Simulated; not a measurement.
# Calculations on CH7BSSi

**1. Relaxation**

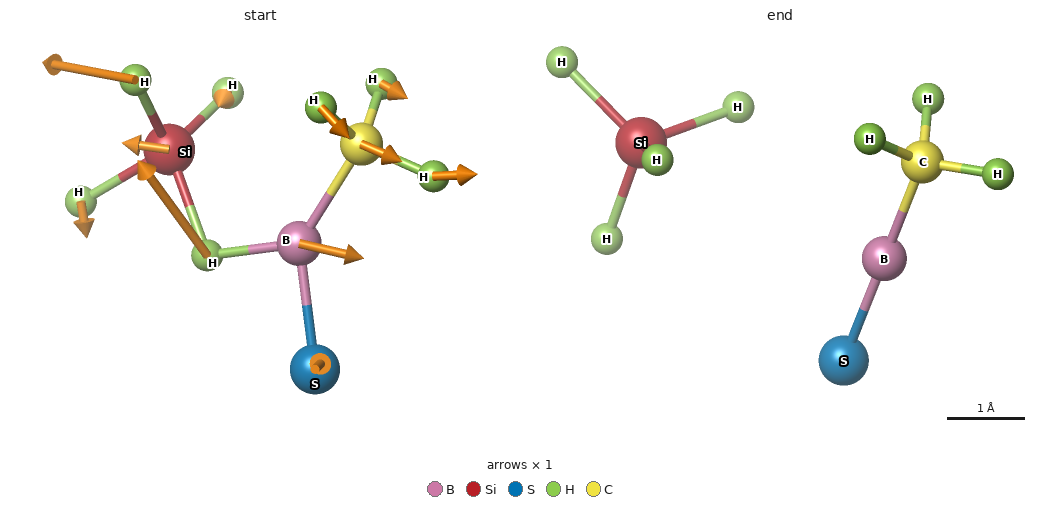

The structure of CH7BSSi (started from a transition state, displaced along its imaginary mode) before (left) and after (right) a relaxation, at one scale. The orange arrows give the displacements, at their true length.

A ball-and-stick model, seen at a tilt.

Level of theory: RKS PBE0-D4/def2-TZVP.

Input file:
```yaml
crystal:
  periodic: [false, false, false]
  atoms:
    - {symbol: B, position_ang: [-0.585926, 0.559674, -0.654694]}
    - {symbol: Si, position_ang: [1.397487, -0.564868, -0.190290]}
    - {symbol: S, position_ang: [-1.021596, 1.248347, -2.098692]}
    - {symbol: H, position_ang: [0.652058, 0.342153, -1.161598]}
    - {symbol: C, position_ang: [-1.267142, 0.250937, 0.786233]}
    - {symbol: H, position_ang: [0.900735, -1.955492, -0.012727]}
    - {symbol: H, position_ang: [2.514830, -0.554997, -1.158423]}
    - {symbol: H, position_ang: [1.815878, 0.015582, 1.102129]}
    - {symbol: H, position_ang: [-2.306178, 0.607632, 0.674080]}
    - {symbol: H, position_ang: [-1.308746, -0.789263, 1.135140]}
    - {symbol: H, position_ang: [-0.791499, 0.840297, 1.578842]}
basis:
  gaussian: {orbitals: def2-TZVP}
hamiltonian: {xc: pbe0, dispersion: d4}
relax: {f_tol: 0.005, max_steps: 200}
```

Run as
```bash
dft run in.yaml --threads 4 --pin off --events-out ev --progress --plain --max-ram 9574MiB
```

### What changed between the two?

The largest moves after the best rigid fit, 1.82 Å, are those of H4 and H8. Largest moves by element: H 1.82 Å, B 0.87 Å, S 0.65 Å, Si 0.64 Å, C 0.61 Å. Near-neighbour distances that change, for instance: B1–H4 1.355 → 3.249 Å, B1–Si2 2.327 → 3.698 Å, B1–C5 1.623 → 1.523 Å, B1–S3 1.658 → 1.609 Å. Bonds break: B1–H4 (1.36 → 3.25 Å). Among the angles between lasting bonds that change: S3–B1–C5 137.9° → 179.8°, H4–Si2–H7 87.0° → 110.1°, H4–Si2–H6 118.0° → 109.2°. The energy falls by 1.297 eV in 67 accepted moves (76 points after the start). Largest force component: 1.1 eV/Å at the start, 0.0036 eV/Å at the end. The line search rejected the trial steps at points 8, 25, 30, 32, 36, 46, 48, 59 and more of the run, counted from 0. The forces were under the threshold at step 20 (counted from 0), but the run went on from there.

**2. Relaxation**

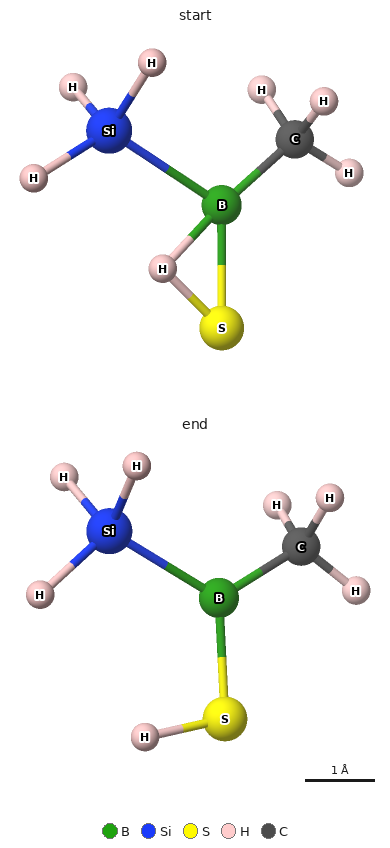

The structure of CH₇BSSi (started from a transition state, displaced along its imaginary mode) before (top) and after (bottom) a relaxation, at one scale.

Style: ball-and-stick. Shown at a tilt.

Theory: RKS PBE0-D4/def2-TZVP.

The input:
```yaml
crystal:
  periodic: [false, false, false]
  atoms:
    - {symbol: B, position_ang: [-0.479794, 0.343854, -0.463127]}
    - {symbol: Si, position_ang: [1.394466, -0.611928, -0.141626]}
    - {symbol: S, position_ang: [-0.762495, 1.198540, -2.033111]}
    - {symbol: H, position_ang: [0.343631, 0.624981, -1.591577]}
    - {symbol: C, position_ang: [-1.316943, 0.281424, 0.807995]}
    - {symbol: H, position_ang: [0.972480, -2.022219, 0.021704]}
    - {symbol: H, position_ang: [2.486573, -0.522689, -1.161261]}
    - {symbol: H, position_ang: [1.875517, -0.032820, 1.144221]}
    - {symbol: H, position_ang: [-2.334544, 0.623627, 0.663942]}
    - {symbol: H, position_ang: [-1.323319, -0.754167, 1.148215]}
    - {symbol: H, position_ang: [-0.855673, 0.871398, 1.604624]}
basis:
  gaussian: {orbitals: def2-TZVP}
hamiltonian: {xc: pbe0, dispersion: d4}
relax: {f_tol: 0.005, max_steps: 200}
```

Launched with:
```bash
dft run in.yaml --threads 4 --pin off --events-out ev --progress --plain --max-ram 9574MiB
```

Summarise the run.

Answer. The atom that moves furthest after the best rigid fit is H4 (0.92 Å). By element the largest moves are H 0.92 Å, S 0.27 Å, B 0.25 Å, C 0.13 Å, Si 0.13 Å. Some distances before and after: B1–H4 1.425 → 2.410 Å, Si2–H4 2.176 → 3.066 Å, B1–Si2 2.128 → 2.017 Å, B1–C5 1.523 → 1.566 Å. Among the angles between lasting bonds that change: B1–S3–H4 51.3° → 100.0°, S3–B1–C5 131.1° → 117.4°, Si2–B1–C5 109.8° → 122.1°. The energy falls by 38.1 kcal/mol in 21 accepted moves (22 points after the start). Largest force component: 2.3 eV/Å at the start, 0.0025 eV/Å at the end. The line search rejected the trial step at point 6 of the run, counted from 0. Cost: 33 s on 4 threads of AMD EPYC 9R45 96-Core, on a shared host.

**3. Reaction**

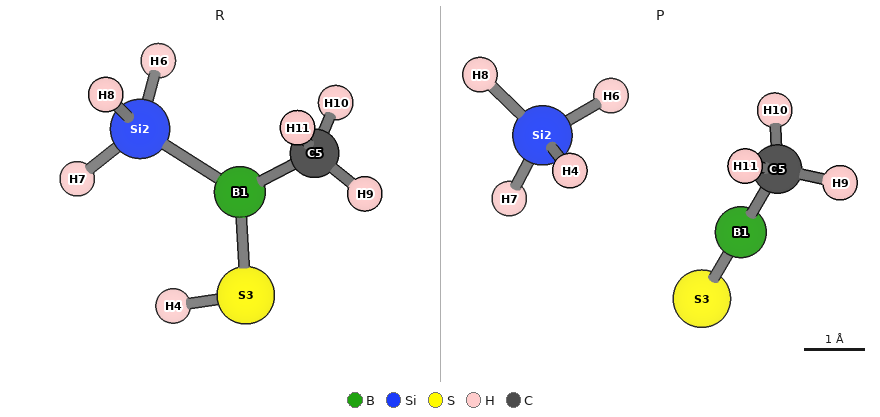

Reactant (R) and product (P) of one elementary step of CH₇BSSi. Style: ball-and-stick. Shown at a tilt.

Stationary points at PBE0-D4/def2-TZVP, single-point energies with PBE-QIDH, CAM-B3LYP-D4, B97M-V (def2-TZVPP where no basis is named). The energies are electronic, without zero-point or thermal terms, and both ends are the minima reached downhill from the saddle, with any fragments still in contact.

R:
```xyz
11

B    -0.3415    0.2729   -0.2629
Si    1.4369   -0.6475   -0.0201
S    -0.7207    1.1195   -1.7821
H     0.4182    0.9013   -2.4624
C    -1.4357    0.2761    0.8568
H     1.2450   -2.1030    0.2439
H     2.3102   -0.5095   -1.2207
H     2.1692   -0.0805    1.1492
H    -2.3551    0.8077    0.6007
H    -1.6982   -0.7542    1.1237
H    -1.0285    0.7172    1.7739
```

P:
```xyz
11

B    -1.4638    0.4889   -0.7605
Si    2.0433   -0.5328   -0.1857
S    -1.0462    0.5614   -2.3129
H     1.5863    0.7879    0.3177
C    -1.8547    0.4188    0.7100
H     0.9660   -1.5341    0.0220
H     2.3792   -0.4391   -1.6258
H     3.2441   -0.9516    0.5840
H    -2.9081    0.6761    0.8472
H    -1.6939   -0.5888    1.1026
H    -1.2522    1.1133    1.3014
```

### What is the transition state like, and how high is the barrier?

Counted by bonded pieces, R holds CH₇BSSi and P holds CH₃BS + SiH₄. From R over the saddle to P, a bond forms: Si2–H4 (3.07 → 1.85 → 1.49 Å). Bonds break: B1–Si2 (2.02 → 2.23 → 3.70 Å), S3–H4 (1.34 → 1.72 → 3.73 Å). The saddle has one imaginary mode, 1064i cm⁻¹. With PBE-QIDH the barrier is 45.8 kcal/mol from R and 38.4 kcal/mol from P, and P lies 7.4 kcal/mol above R.

```tsv
level	barrier from R (kcal/mol)	barrier from P (kcal/mol)	P less R (kcal/mol)
PBE-QIDH	45.8	38.4	7.4
CAM-B3LYP-D4	48.5	43.7	4.8
B97M-V	42.8	38.6	4.2
```

Saddle geometry:

```xyz
11

B    -0.5329    0.4518   -0.5589
Si    1.3960   -0.5884   -0.1660
S    -0.8920    1.2234   -2.0659
H     0.4978    0.4836   -1.3766
C    -1.2920    0.2662    0.7971
H     0.9366   -1.9889    0.0045
H     2.5007   -0.5388   -1.1598
H     1.8457   -0.0086    1.1232
H    -2.3204    0.6156    0.6690
H    -1.3160   -0.7717    1.1417
H    -0.8236    0.8558    1.5917
```

The saddle point in the same view, with dashed sticks for the bonds that form or break:

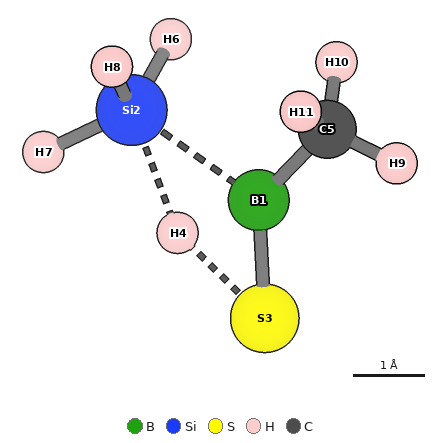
